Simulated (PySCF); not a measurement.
```xyz
17

B    -0.9504   -0.8842   -2.2579
Si   -0.2235   -0.4862   -0.5077
O     1.3321   -0.0006   -0.5677
Si    2.7548    0.6592   -0.1326
C    -0.5365   -1.5501    1.0915
O    -1.3479   -0.5307    1.6964
C    -1.2722    0.4861    0.7751
C    -1.8340    1.6773    0.9243
H    -1.9164   -1.5270   -2.3874
H    -0.4653   -0.4371   -3.2206
H     2.6051    1.3341    1.1534
H     3.6909   -0.4621   -0.0601
H     3.0731    1.5913   -1.2123
H    -1.1201   -2.4684    1.0010
H     0.3300   -1.7509    1.7262
H    -2.3861    1.9389    1.8118
H    -1.7406    2.4226    0.1565
```

Geometry: GFN2-xTB.

The calculation used PBE0/def2-SVPD, SCF density, gas phase (PySCF).

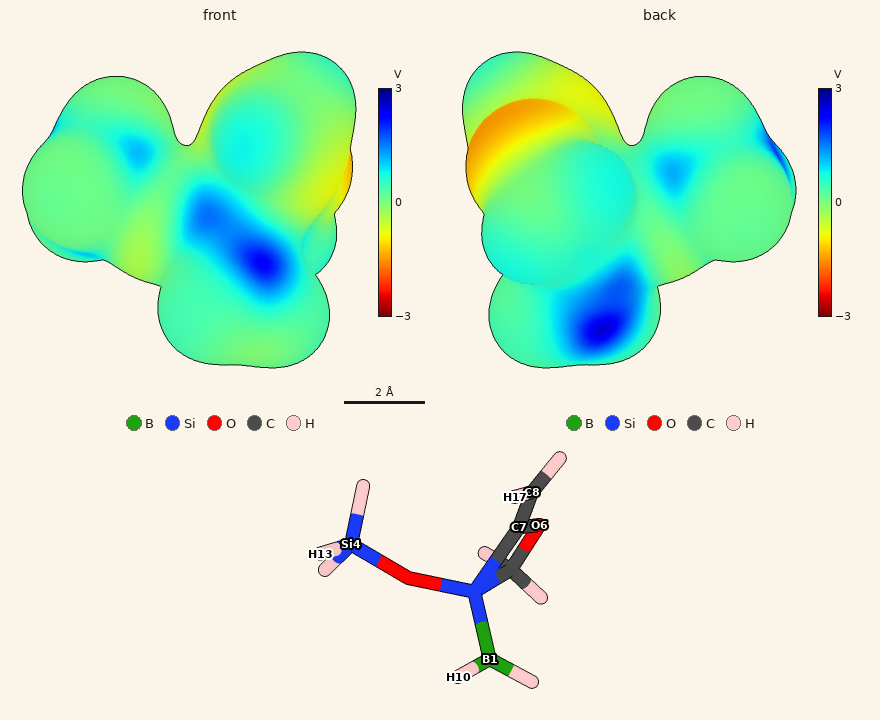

C₃H₉BO₂Si₂. The electrostatic potential painted on the density surface at 0.002 e/bohr³, seen from the front and from behind; the colour scale runs from red (negative) to blue (positive). The bare structure is drawn below in the same view.

Where is the surface potential most negative and most positive?

Answer. The most negative region (about −1.4 V, or −32 kcal/mol for a unit charge) lies over O6, the most positive (about +2.2 V, or +51 kcal/mol for a unit charge) over B1. O6 is a likely acceptor of a hydrogen bond.

What dipole moment does the calculation give?

Answer. Its dipole moment is 2.01 D.

Timing: the TDDFT PBE0/def2-SVPD run behind this (17 atoms in its input) took 2.5 min (wall time) on one thread of Intel Xeon at 2.5 GHz, with a peak memory of 0.96 GiB. The host was shared, so the time is rough.
